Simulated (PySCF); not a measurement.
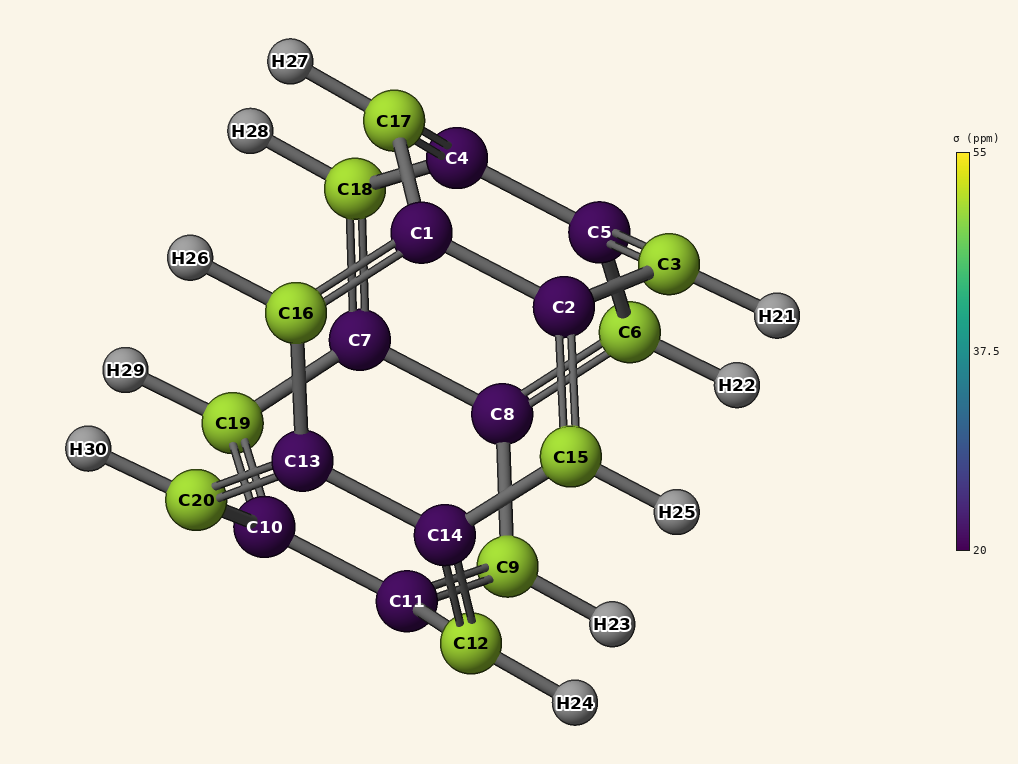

Atoms are coloured by their isotropic NMR shieldings (C only, the others grey). The geometry was computed by an optimisation with GFN2-xTB. No frequency run is at hand to confirm it as a minimum. Method: GIAO B97-D/pcSseg-1 NMR shielding, non-relativistic, gas phase (PySCF 2.14.0).

Q: Which C atom is the most shielded (lowest chemical shift)?

A: C3, C6, C9, C12, C15, C16, C17, C18, C19, C20 (50.0 to 50.3 ppm).

Q: Which C atom is the least shielded (highest chemical shift)?

A: C1, C2, C4, C5, C7, C8, C10, C11, C13, C14 (21.2 to 21.4 ppm).

Q: How wide is the range of C shifts?

A: 29.1 ppm.

Give the isotropic NMR shieldings of the C atoms atom by atom.

```csv
atom,σ (ppm)
C1,21.3
C2,21.3
C3,50.2
C4,21.2
C5,21.4
C6,50.0
C7,21.4
C8,21.4
C9,50.1
C10,21.3
C11,21.3
C12,50.3
C13,21.4
C14,21.3
C15,50.2
C16,50.1
C17,50.3
C18,50.3
C19,50.1
C20,50.2
```

The B97-D/pcSseg-1 NMR shielding run behind this (30 atoms in its input) took 92 s (wall time) on one thread of Arm Neoverse N1, with a peak memory of 0.64 GiB. The host was shared, so the time is rough.
